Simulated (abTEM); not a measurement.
# Rocking curve of the 001 reflection of WB₂

WB₂ in the hexagonal space group P6/mmm, a = 3.039 Å and c = 3.316 Å. A beam of 300 keV electrons is tilted in steps through the Bragg condition of 001 (1.0 on the axis, a tilt of 2.97 mrad), in a multislice simulation (abTEM) with the atoms at rest. It is also turned 37 mrad off the zone axis [100], so that at the Bragg condition 63 % or more of the intensity stays in the row of reflections through the direct beam and 001.

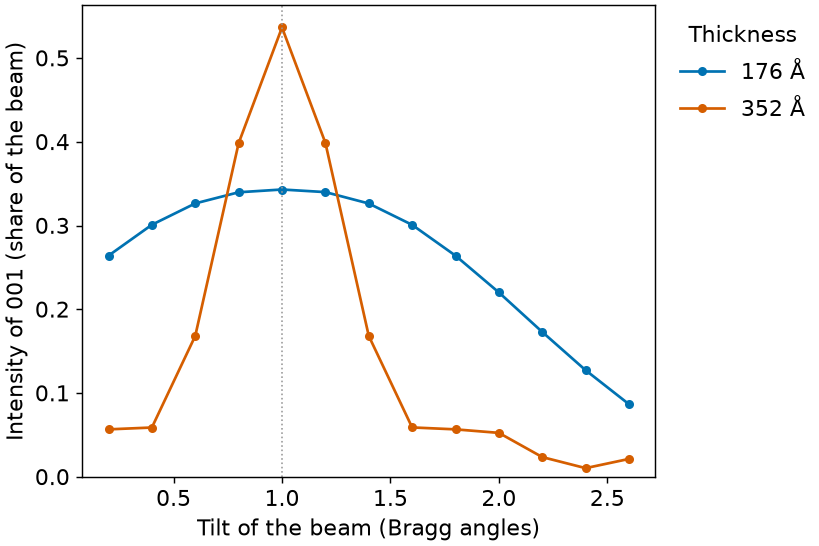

Behind 176 Å the curve is a single broad hump of 34 %. Behind 352 Å the highest value shown is 54 %, at the Bragg condition. The potential includes the change by bonding. With free atoms alone the curve for 352 Å would differ by up to 8 % of its highest value; such differences let electron diffraction measure bonding. The run says nothing on whether this crystal structure is the stable one.

The run (abTEM, rocking curves, B2W) took 40 s on 1 thread of Intel Xeon at 2.80GHz (Skylake/Cascade Lake), shared host.
